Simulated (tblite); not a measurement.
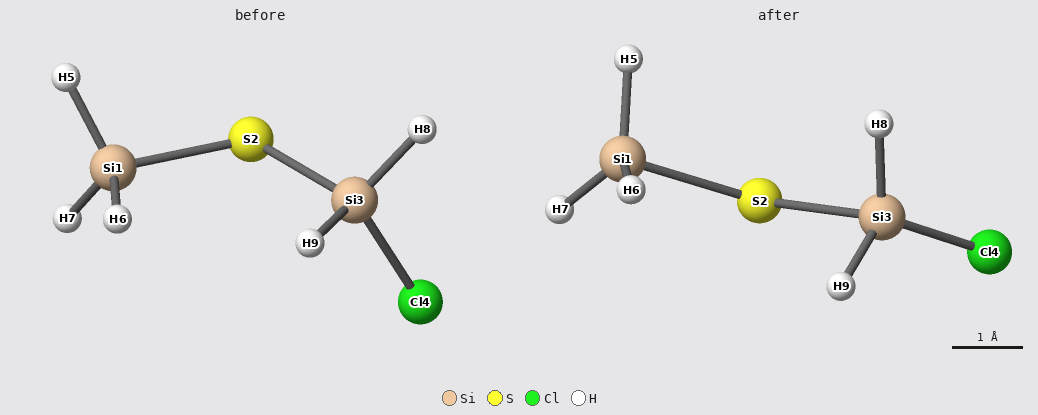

The structure of Si2H5SCl (charge +1, multiplicity 2) before (left) and after (right) a relaxation, at one scale.

A ball-and-stick model, seen from a free direction.

Method: GFN2-xTB geometry optimisation, gas phase in tblite. 

> Summarise the run.

The energy falls by 36.0 kJ/mol in 99 geometry steps. The largest move after the best rigid fit is that of Cl4, 1.02 Å. Largest moves by element: Cl 1.02 Å, H 0.91 Å, S 0.90 Å, Si 0.27 Å. Near-neighbour distances that change, for instance: Si3–Cl4 2.087 → 1.953 Å, S2–Si3 2.172 → 2.283 Å, Si1–S2 2.132 → 2.238 Å, Si1–H5 1.479 → 1.460 Å. Bond angles that change, for instance: S2–Si3–H8 111.2° → 97.2°, S2–Si3–H9 110.4° → 97.8°, Cl4–Si3–H9 109.7° → 118.5°. Among other motions, groups turn about S2–Si3 by about 65°, Si1–S2 by about 25°.

Time and hardware: the GFN2-xTB geometry optimisation behind this (9 atoms in its input) took 0.55 s (wall time) on one thread of Arm Neoverse V2, with a peak memory of 0.18 GiB. The host was shared with other jobs, which can slow a run.
